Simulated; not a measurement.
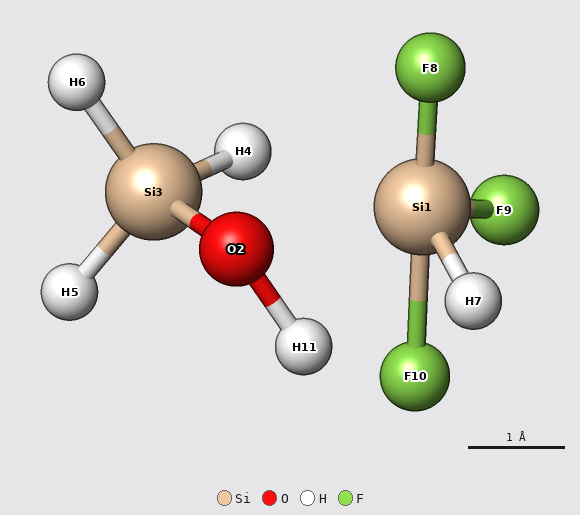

**Figure 1.** The starting structure (ball-and-stick view, seen at a tilt; atoms are numbered from 1 in the order of the input).

Geometry relaxation of Si₂H₅OF₃

- system: Si₂H₅OF₃
- method: RHF/def2-SVP

The input holds or restrains some coordinates. It belongs to a series of runs on one base structure; here: pulled along the bonds that form and break, towards end A. Figures and captions count atoms from 1; the log counts them from 0 in places.

### The program's output
```
The last accepted step is kept in [file] (removed where the run ends without a failure and the disk answers)
Engine: dft, aarch64-unknown-linux-gnu
Functional definition: HF
  exchange = exact_x
  correlation = 0
1169 factors; integrals over basis functions are off by at most 4.2e-4 eV
mean field evaluation 1: about -25943.7883 eV, gradient 4.6e1 eV
mean field evaluation 2: about -25943.7900 eV, gradient 4.6e1 eV
mean field evaluation 4: about -25947.7574 eV, gradient 2.9e0 eV
mean field evaluation 8: about -25947.7889 eV, gradient 5.5e-5 eV
mean field -25947.78854796 eV, -953.5636410946 hartree, gradient 2.6e-5 eV, S^2 0.000000; 0 other end points of the search recorded, 0 dependent functions left out
the calculation of the forces begins
reference -25947.78854796 eV, -953.5636410946 hartree; 34, 34 occupied and 83, 83 virtual orbitals, 1169 factors
relax step   1: F+E_penalty+E_count = -25947.78854796 eV  Δ(F+E_penalty+E_count) = +0.000e0 eV  max|allowed force component| = 4.550e0 eV/Å  E_restraint = 28.54732215 eV  max|allowed force component, restraints' pulls added| = 2.563e1 eV/Å  Δτ_max = 0.0000 Å  (32 SCF iters, accepted)
  distance Si 0 - F 9 = 1.8900 Å
  distance H 10 - O 1 = 1.2656 Å
  distance Si 0 - O 1 = 2.0300 Å
  distance H 10 - F 9 = 1.2007 Å
these checks for a lower state are left out or cut short: starts, cluster_reference, orbital_swaps, neighbouring_geometries, increment
1169 factors; integrals over basis functions are off by at most 4.6e-4 eV
mean field evaluation 16: about -25948.8304 eV, gradient 2.4e-4 eV
mean field -25948.83043967 eV, -953.6019299090 hartree, gradient 3.7e-5 eV, S^2 0.000000; 0 other end points of the search recorded, 0 dependent functions left out
the calculation of the forces begins
reference -25948.83043967 eV, -953.6019299090 hartree; 34, 34 occupied and 83, 83 virtual orbitals, 1169 factors
relax step   2: F+E_penalty+E_count = -25948.83043967 eV  Δ(F+E_penalty+E_count) = -1.042e0 eV  max|allowed force component| = 4.915e0 eV/Å  E_restraint = 14.14302975 eV  max|allowed force component, restraints' pulls added| = 1.963e1 eV/Å  Δτ_max = 0.1949 Å  (39 SCF iters, accepted)
  distance Si 0 - F 9 = 2.1359 Å
  distance H 10 - O 1 = 1.5521 Å
  distance Si 0 - O 1 = 1.9307 Å
  distance H 10 - F 9 = 1.0590 Å
these checks for a lower state are left out or cut short: starts, cluster_reference, orbital_swaps, neighbouring_geometries, increment
1169 factors; integrals over basis functions are off by at most 5.2e-4 eV
mean field -25949.61532029 eV, -953.6307737395 hartree, gradient 3.4e-5 eV, S^2 0.000000; 0 other end points of the search recorded, 0 dependent functions left out
the calculation of the forces begins
reference -25949.61532029 eV, -953.6307737395 hartree; 34, 34 occupied and 83, 83 virtual orbitals, 1169 factors
relax step   3: F+E_penalty+E_count = -25949.61532029 eV  Δ(F+E_penalty+E_count) = -7.849e-1 eV  max|allowed force component| = 4.300e0 eV/Å  E_restraint = 4.74533539 eV  max|allowed force component, restraints' pulls added| = 1.111e1 eV/Å  Δτ_max = 0.1947 Å  (39 SCF iters, accepted)
  distance Si 0 - F 9 = 2.3770 Å
  distance H 10 - O 1 = 1.8553 Å
  distance Si 0 - O 1 = 1.8206 Å
  distance H 10 - F 9 = 0.9049 Å
these checks for a lower state are left out or cut short: starts, cluster_reference, orbital_swaps, neighbouring_geometries, increment
1169 factors; integrals over basis functions are off by at most 5.4e-4 eV
mean field evaluation 32: about -25950.2953 eV, gradient 2.9e-3 eV
mean field -25950.29529550 eV, -953.6557623677 hartree, gradient 3.1e-5 eV, S^2 0.000000; 0 other end points of the search recorded, 0 dependent functions left out
the calculation of the forces begins
reference -25950.29529550 eV, -953.6557623677 hartree; 34, 34 occupied and 83, 83 virtual orbitals, 1169 factors
relax step   4: F+E_penalty+E_count = -25950.29529550 eV  Δ(F+E_penalty+E_count) = -6.800e-1 eV  max|allowed force component| = 2.610e0 eV/Å  E_restraint = 0.64675292 eV  max|allowed force component, restraints' pulls added| = 5.507e0 eV/Å  Δτ_max = 0.1950 Å  (32 SCF iters, accepted)
  distance Si 0 - F 9 = 2.6212 Å
  distance H 10 - O 1 = 2.0956 Å
  distance Si 0 - O 1 = 1.7054 Å
  distance H 10 - F 9 = 0.8902 Å
these checks for a lower state are left out or cut short: starts, cluster_reference, orbital_swaps, neighbouring_geometries, increment
1169 factors; integrals over basis functions are off by at most 4.6e-4 eV
mean field -25950.96811368 eV, -953.6804879798 hartree, gradient 2.9e-5 eV, S^2 0.000000; 0 other end points of the search recorded, 0 dependent functions left out
the calculation of the forces begins
reference -25950.96811368 eV, -953.6804879798 hartree; 34, 34 occupied and 83, 83 virtual orbitals, 1169 factors
relax step   5: F+E_penalty+E_count = -25950.96811368 eV  Δ(F+E_penalty+E_count) = -6.728e-1 eV  max|allowed force component| = 7.035e-1 eV/Å  E_restraint = 0.01233881 eV  max|allowed force component, restraints' pulls added| = 7.053e-1 eV/Å  Δτ_max = 0.1946 Å  (32 SCF iters, accepted)
  distance Si 0 - F 9 = 2.7830 Å
  distance H 10 - O 1 = 2.2114 Å
  distance Si 0 - O 1 = 1.6532 Å
  distance H 10 - F 9 = 0.9127 Å
these checks for a lower state are left out or cut short: starts, cluster_reference, orbital_swaps, neighbouring_geometries, increment
1169 factors; integrals over basis functions are off by at most 4.8e-4 eV
mean field -25951.16039105 eV, -953.6875540429 hartree, gradient 3.0e-5 eV, S^2 0.000000; 0 other end points of the search recorded, 0 dependent functions left out
the calculation of the forces begins
reference -25951.16039105 eV, -953.6875540429 hartree; 34, 34 occupied and 83, 83 virtual orbitals, 1169 factors
relax step   6: F+E_penalty+E_count = -25951.16039105 eV  Δ(F+E_penalty+E_count) = -1.923e-1 eV  max|allowed force component| = 9.409e-1 eV/Å  E_restraint = 0.01284812 eV  max|allowed force component, restraints' pulls added| = 2.906e-1 eV/Å  Δτ_max = 0.2000 Å  (31 SCF iters, accepted)
  distance Si 0 - F 9 = 2.7938 Å
  distance H 10 - O 1 = 2.2151 Å
  distance Si 0 - O 1 = 1.6533 Å
  distance H 10 - F 9 = 0.9099 Å
these checks for a lower state are left out or cut short: starts, cluster_reference, orbital_swaps, neighbouring_geometries, increment
1169 factors; integrals over basis functions are off by at most 4.7e-4 eV
mean field -25951.19787132 eV, -953.6889314174 hartree, gradient 3.0e-5 eV, S^2 0.000000; 0 other end points of the search recorded, 0 dependent functions left out
the calculation of the forces begins
reference -25951.19787132 eV, -953.6889314174 hartree; 34, 34 occupied and 83, 83 virtual orbitals, 1169 factors
relax step   7: F+E_penalty+E_count = -25951.19787132 eV  Δ(F+E_penalty+E_count) = -3.748e-2 eV  max|allowed force component| = 9.125e-1 eV/Å  E_restraint = 0.01604929 eV  max|allowed force component, restraints' pulls added| = 6.989e-2 eV/Å  Δτ_max = 0.1593 Å  (32 SCF iters, accepted)
  distance Si 0 - F 9 = 2.7969 Å
  distance H 10 - O 1 = 2.2100 Å
  distance Si 0 - O 1 = 1.6500 Å
  distance H 10 - F 9 = 0.9088 Å
1169 factors; integrals over basis functions are off by at most 4.7e-4 eV
mean field evaluation 64: about -25951.1977 eV, gradient 3.0e-1 eV
```

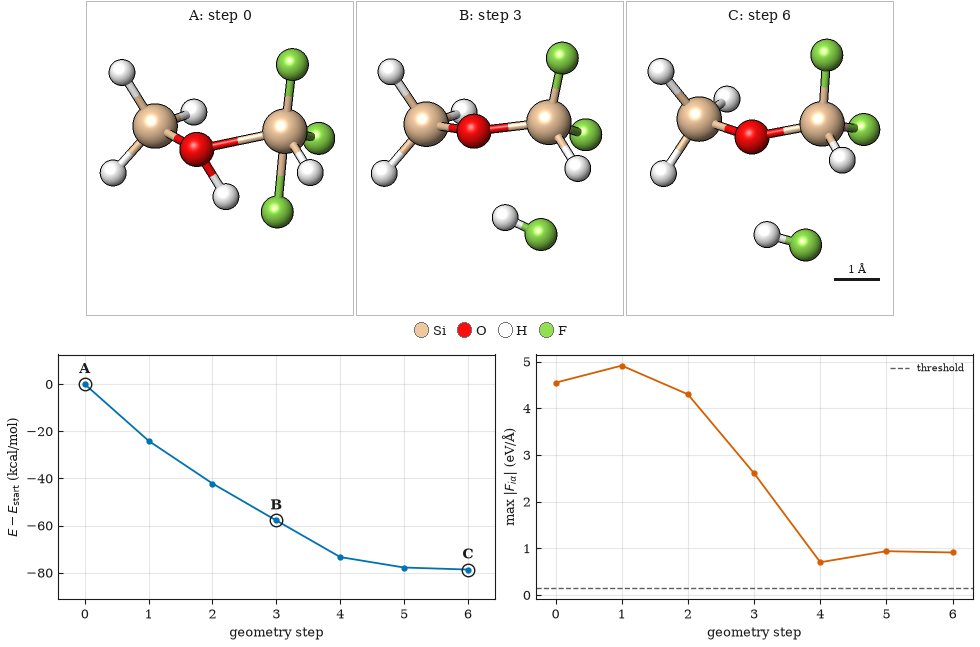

**Figure 2.** Frames of the restrained relaxation (ball-and-stick view, seen at a tilt) above the curves, on which the letters mark them (the first geometry is step 0 here and step 1 in the log).

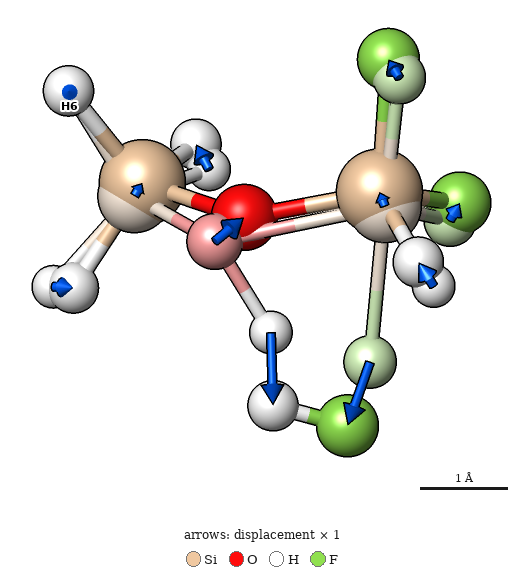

**Figure 3.** Start (faint) and end (solid) with the displacements as blue arrows, at true length (ball-and-stick view, seen at a tilt). The two geometries are laid on each other by the best rigid fit. H11 moves most after the best rigid fit: 0.85 Å. By element the largest moves are H 0.85 Å, F 0.79 Å, O 0.48 Å, Si 0.18 Å. Among the contacts that change: O2–H11 1.266 → 2.210 Å, Si1–F10 1.890 → 2.797 Å, Si1–O2 2.030 → 1.650 Å, F10–H11 1.201 → 0.909 Å. New bonds form: F10–H11 (1.20 → 0.91 Å). Bonds break: Si1–F10 (1.89 → 2.80 Å). Among the angles that change: Si1–O2–Si3 125.0° → 143.2°, F8–Si1–F9 109.5° → 104.4°, O2–Si1–H7 109.5° → 113.0°. Over 6 geometry steps the energy falls by 78.6 kcal/mol. Largest force component: 4.5 eV/Å at the start, 0.91 eV/Å at the end. (Atoms are counted from 1 in the order of the input.)

```
mean field -25951.19787132 eV, -953.6889314174 hartree, gradient 3.0e-5 eV, S^2 0.000000; 1 other end points of the search recorded, 0 dependent functions left out
the calculation of the forces begins
reference -25951.19787132 eV, -953.6889314174 hartree; 34, 34 occupied and 83, 83 virtual orbitals, 1169 factors
Total energy: -25951.19787132 eV, -953.6889314174 hartree
Atom 0 at    -0.138637     0.111153     0.036703 Å, force    -0.265400     0.094910     0.749408 eV/Å
Atom 1 at    -0.305977    -0.047572     1.670547 Å, force     0.063356     0.027937    -0.912520 eV/Å
Atom 2 at    -1.420476    -0.331199     2.874673 Å, force     0.027095     0.039726     0.039269 eV/Å
Atom 3 at    -2.562173    -1.090943     2.330943 Å, force    -0.005490    -0.001717    -0.002488 eV/Å
Atom 4 at    -0.730960    -1.121172     3.916045 Å, force    -0.018738    -0.000004    -0.005230 eV/Å
Atom 5 at    -1.883220     0.949407     3.440503 Å, force     0.008664     0.006229    -0.009938 eV/Å
Atom 6 at     1.235920     0.288972    -0.376430 Å, force    -0.000194     0.004959     0.011223 eV/Å
Atom 7 at    -0.979172     1.393440    -0.408823 Å, force     0.014798     0.028114     0.041634 eV/Å
Atom 8 at    -0.852460    -1.104089    -0.697819 Å, force     0.049439    -0.040261     0.026456 eV/Å
Atom 9 at     1.440382    -1.993352     0.985703 Å, force     0.103939     0.014468     0.321731 eV/Å
Atom 10 at     1.321772    -1.539546     1.764156 Å, force     0.022531    -0.174361    -0.259546 eV/Å
Dipole moment:     0.133005     0.108337     0.564033 e Å
```

### Trajectory as extended XYZ (Å, eV, eV/Å), 7 frames, from step=1 to step=7
```
11
Properties=species:S:1:pos:R:3:forces:R:3 step=1 energy=-25947.78855
Si    0.0000    0.0000    0.0000    2.8490  -1.5652   0.5544
O     0.0000    0.0000    2.0300    0.2229  -1.3749  -3.8051
Si   -1.3147   -0.4067    2.9936   -0.3266   0.2839   0.4541
H    -2.2390   -1.2403    2.2304   -0.1561  -0.1933  -0.2673
H    -0.8506   -1.1432    4.1657    0.2635  -0.1608   0.1783
H    -1.9987    0.8095    3.4233   -0.0788   0.3048   0.0172
H     1.3768    0.0000   -0.4862   -0.4184   2.1693  -0.5866
F    -0.7489    1.2974   -0.5295   -0.5687  -0.3080   0.8919
F    -0.7489   -1.2974   -0.5295   -2.9675   1.2249  -1.0108
F     0.9864   -1.4980    0.5960    0.9858  -0.7223   4.5499
H     0.6626   -1.0062    1.6424    0.1950   0.3415  -0.9761
11
Properties=species:S:1:pos:R:3:forces:R:3 step=2 energy=-25948.83044
Si   -0.0354    0.0592    0.0275    2.1591  -1.8193   1.7805
O    -0.0864    0.1082    1.9569   -0.1240  -1.2454  -3.9685
Si   -1.3206   -0.3986    2.9945   -0.1011   0.6985  -0.3806
H    -2.2408   -1.2420    2.2282   -0.1506  -0.2156  -0.1194
H    -0.8451   -1.1435    4.1654    0.3914  -0.0701  -0.0054
H    -2.0024    0.8139    3.4250   -0.2675   0.2666   0.2498
H     1.3608    0.0305   -0.4873   -0.9773   1.2994   0.1704
F    -0.7721    1.3215   -0.5265   -0.8731   0.6179   0.2202
F    -0.7697   -1.2616   -0.5265   -1.2325   1.4806   0.0480
F     1.0779   -1.6351    0.7001   -0.3824   0.8118   4.9152
H     0.7587   -1.1376    1.5788    1.5579  -1.8244  -2.9101
11
Properties=species:S:1:pos:R:3:forces:R:3 step=3 energy=-25949.61532
Si   -0.0913    0.1458    0.0599    3.1937  -4.3004   2.4503
O    -0.1687    0.2079    1.8779   -0.2940  -1.3207  -3.4047
Si   -1.3203   -0.3876    2.9843   -0.0693   0.8630  -0.7688
H    -2.2425   -1.2446    2.2279   -0.0917  -0.1933  -0.0435
H    -0.8393   -1.1428    4.1620    0.5018   0.0815  -0.2807
H    -2.0065    0.8162    3.4299   -0.3139   0.2197   0.3592
H     1.3401    0.0399   -0.4763   -1.5334   1.0736   0.6743
F    -0.7934    1.3480   -0.5356   -1.9651   2.6275  -0.9392
F    -0.7704   -1.2342   -0.5163   -0.4800   2.0501   0.6924
F     1.1494   -1.7434    0.7958    0.6921  -1.0371   0.6520
H     0.8679   -1.2901    1.5266    0.3597  -0.0639   0.6085
11
Properties=species:S:1:pos:R:3:forces:R:3 step=4 energy=-25950.29530
Si   -0.1227    0.1961    0.0844    2.1392  -2.6096   0.8079
O    -0.2487    0.2724    1.7834   -0.1143  -1.4427  -1.5275
Si   -1.3234   -0.3649    2.9571   -0.2438   0.6719  -0.6593
H    -2.2451   -1.2497    2.2277   -0.0453  -0.1094  -0.0178
H    -0.8220   -1.1340    4.1408    0.5545   0.3022  -0.6142
H    -2.0157    0.8224    3.4424   -0.2339   0.1788   0.2996
H     1.2978    0.0628   -0.4502   -1.2744   0.9219   0.7479
F    -0.8384    1.4121   -0.5593   -0.9699   1.1601  -0.4086
F    -0.7743   -1.1841   -0.4890   -0.4401   1.5308   0.6489
F     1.2503   -1.9001    0.8531    0.5977  -0.9718  -0.2475
H     0.9672   -1.4178    1.5457    0.0304   0.3676   0.9705
11
Properties=species:S:1:pos:R:3:forces:R:3 step=5 energy=-25950.96811
Si   -0.1274    0.1849    0.0715    0.0569  -0.2985   0.6915
O    -0.2744    0.2103    1.7179   -0.0955  -0.6851  -0.2695
Si   -1.3648   -0.3297    2.9001    0.1792   0.1871  -0.3348
H    -2.2717   -1.2602    2.2129   -0.2263   0.0327   0.0331
H    -0.7436   -1.0835    4.0299    0.2951   0.2597  -0.4220
H    -2.0357    0.8530    3.4565   -0.1110   0.0239  -0.0082
H     1.2300    0.1489   -0.3956    0.2926   0.3208   0.0429
F    -0.8609    1.4512   -0.5362   -0.2529   0.1784  -0.0216
F    -0.8605   -1.1147   -0.4779   -0.3977   0.1822  -0.0551
F     1.3229   -2.0337    0.9196   -0.0664   0.2322   0.7035
H     1.1111   -1.5114    1.6374    0.3260  -0.4334  -0.3599
11
Properties=species:S:1:pos:R:3:forces:R:3 step=6 energy=-25951.16039
Si   -0.1383    0.1462    0.0471   -0.0834  -0.1636   0.9409
O    -0.2809    0.0597    1.6920   -0.0239  -0.1381  -0.7577
Si   -1.4014   -0.3350    2.8706    0.1621   0.0875  -0.0367
H    -2.4469   -1.1791    2.2652   -0.0714   0.0294   0.0260
H    -0.7152   -1.0900    3.9456    0.0485   0.0385  -0.1362
H    -1.9603    0.9036    3.4383   -0.0643   0.0134  -0.0200
H     1.2345    0.2140   -0.3901    0.0705   0.1406  -0.0413
F    -0.9198    1.4411   -0.4484   -0.0842   0.0319  -0.0319
F    -0.8905   -1.1057   -0.5814   -0.1021   0.1194  -0.0938
F     1.3826   -2.0094    0.9666    0.0555   0.0662   0.4437
H     1.2611   -1.5302    1.7305    0.0928  -0.2253  -0.2930
11
Properties=species:S:1:pos:R:3:forces:R:3 step=7 energy=-25951.19787
Si   -0.1386    0.1112    0.0367   -0.2654   0.0949   0.7494
O    -0.3060   -0.0476    1.6705    0.0634   0.0279  -0.9125
Si   -1.4205   -0.3312    2.8747    0.0271   0.0397   0.0393
H    -2.5622   -1.0909    2.3309   -0.0055  -0.0017  -0.0025
H    -0.7310   -1.1212    3.9160   -0.0187   0.0000  -0.0052
H    -1.8832    0.9494    3.4405    0.0087   0.0062  -0.0099
H     1.2359    0.2890   -0.3764   -0.0002   0.0050   0.0112
F    -0.9792    1.3934   -0.4088    0.0148   0.0281   0.0416
F    -0.8525   -1.1041   -0.6978    0.0494  -0.0403   0.0265
F     1.4404   -1.9934    0.9857    0.1039   0.0145   0.3217
H     1.3218   -1.5395    1.7642    0.0225  -0.1744  -0.2595
```

The run was set up as follows.

### Input file
```yaml
crystal:
  periodic: [false, false, false]
  atoms:
    - { symbol: Si, position_ang: [0.0, 0.0, 0.0] }
    - { symbol: O, position_ang: [0.0, 0.0, 2.03] }
    - { symbol: Si, position_ang: [-1.3147, -0.4067, 2.9936] }
    - { symbol: H, position_ang: [-2.239, -1.2403, 2.2304] }
    - { symbol: H, position_ang: [-0.8506, -1.1432, 4.1657] }
    - { symbol: H, position_ang: [-1.9987, 0.8095, 3.4233] }
    - { symbol: H, position_ang: [1.3768, 0.0, -0.4862] }
    - { symbol: F, position_ang: [-0.7489, 1.2974, -0.5295] }
    - { symbol: F, position_ang: [-0.7489, -1.2974, -0.5295] }
    - { symbol: F, position_ang: [0.9864, -1.498, 0.596] }
    - { symbol: H, position_ang: [0.6626, -1.0062, 1.6424] }
basis:
  gaussian: { orbitals: def2-SVP }
hamiltonian:
  xc: hf
relax:
  f_tol: 0.15
  max_steps: 25
  restrain:
    - { distance: [0, 9], at: 2.79, k: 30.0 }
    - { distance: [10, 1], at: 2.21, k: 30.0 }
    - { distance: [0, 1], at: 1.68, k: 30.0 }
    - { distance: [10, 9], at: 0.92, k: 30.0 }
```

Launch command:
```bash
dft run input.yaml --threads 2 --pin off --max-ram 3072MiB --backend cpu --events-out ev --progress --plain --runs-dir out
```

### Key numbers

- outcome: converged under the restraints of the input
- total energy: −25951.1979 eV
- mean-field energy: −25951.1979 eV
- largest force (length of the vector) at the end, held atoms and coordinates included: 0.915 eV/Å
- hardware: 2 threads of Arm Neoverse V2, 24 GiB of memory available, shared host
- wall time: 12 s (CPU time 23 s)
- peak memory: 0.26 GiB
